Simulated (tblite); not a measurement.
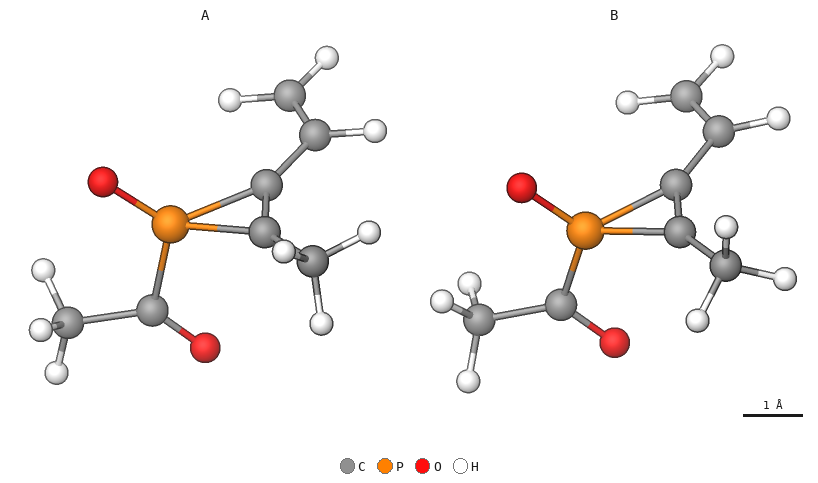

Two geometries of C$_{7}$H$_{9}$O$_{2}$P, drawn at one scale. One is the start of a relaxation, the other its converged end. A ball-and-stick model, seen from a free direction.

All numbers below come from GFN2-xTB geometry optimisation, gas phase (tblite 0.8.0). 

### Which one is relaxed?

Structure A is the relaxed one. The atom that moves furthest after the best rigid fit is an H atom (0.85 Å). Largest moves by element: H 0.85 Å, O 0.36 Å, C 0.21 Å, P 0.20 Å. Near-neighbour distances that change, for instance: C–P 1.790 → 1.863 Å, C–C 1.463 → 1.425 Å, C–P 1.779 → 1.809 Å, C–H 1.103 → 1.076 Å. Among the angles between lasting bonds that change: P–C–C 122.6° → 111.0°, C–P–C 118.8° → 110.4°, C–C–O 120.7° → 128.3°. Among other motions, torsion angles change about C–C by about 45°, C–C by about 35°. Over 144 geometry steps the energy falls by 11.0 kcal/mol.

Run time: the GFN2-xTB geometry optimisation behind this (19 atoms in its input) took 1.2 s on one thread of Arm Neoverse V1, with a peak memory of 0.18 GiB. The host was shared with other jobs.
